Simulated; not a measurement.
# Pulling a contact apart: apex-to-apex contact, between Co electrodes

Runs of an apex-to-apex contact, between Co electrodes, by PBE; each point is a run of its own.

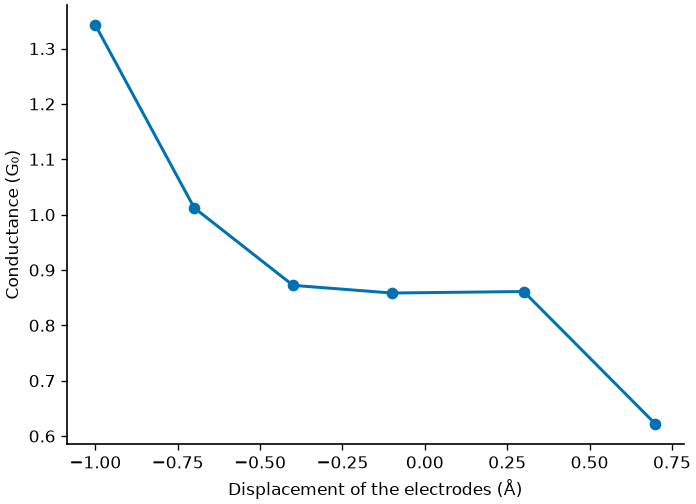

The conductance goes from 1.3 G₀ at −1.0 Å to 0.62 at 0.7 Å. Single conductances are uncertain: the largest of the program's own error estimates, for resonances and band edges, reaches 48 %, and others add to it. Displacements count from the starting structure.

Unless a measurement is named, the values are calculated.

Wall times in the study that this comes from, which may hold more runs than are used here (SCF and transmission, PBE, spin-polarised, Co, 62 atoms, k-mesh 4×4×1, cutoff 420 eV): 6 runs, 19 to 21 min each, on 16 threads of Arm Neoverse V2, shared host.
